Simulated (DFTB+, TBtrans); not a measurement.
# Li chain with one bond drawn out by 0.8 Å: one junction, four ways to compute it

The conductance of a Li chain with one bond drawn out by 0.8 Å at zero bias, for electrons of each energy, on one geometry, by PBE and DZP basis (SIESTA); PBE and SZP basis (SIESTA); GFN1-xTB (DFTB+); GFN2-xTB (DFTB+). SZ, SZP and DZP are atomic-orbital bases of growing size. The atoms stand where they were built, without relaxation. Both spins are treated alike.

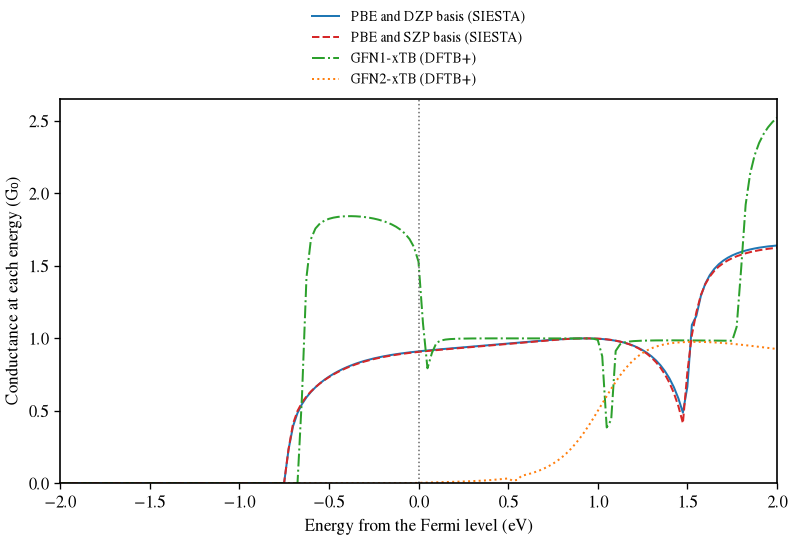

| run | conductance at the Fermi level (G₀ = 2e²/h) |
| --- | --- |
| PBE and DZP basis (SIESTA) | 0.910 |
| PBE and SZP basis (SIESTA) | 0.907 |
| GFN1-xTB (DFTB+) | 1.53 |
| GFN2-xTB (DFTB+) | 0.00342 |

At the Fermi level the largest conductance, 1.53 G₀ (GFN1-xTB (DFTB+)), is 450 times the smallest, 0.00342 G₀ (GFN2-xTB (DFTB+)). The largest difference from the first one anywhere in the window is 1.1 G₀. Peaks and dips narrower than the step between energies can be missed or misdrawn.

Measured cost of this study's runs, whether or not they are used above (Li, 10 atoms, k-mesh 1×1×2, transverse mesh 1×1), all on 1 thread of Intel Xeon 6975P-C (Granite Rapids), shared host:

| program | run | level | basis | wall time |
| --- | --- | --- | --- | --- |
| TBtrans | transmission | PBE | DZP | 0.86 s |
| TBtrans | transmission | PBE | SZP | 0.8 s |
| DFTB+ | whole script | GFN1-xTB | – | 0.4 s |
| DFTB+ | whole script | GFN2-xTB | – | 0.36 s |

Each time is that of one step. Some steps read the files of earlier runs, which need not all be listed here.
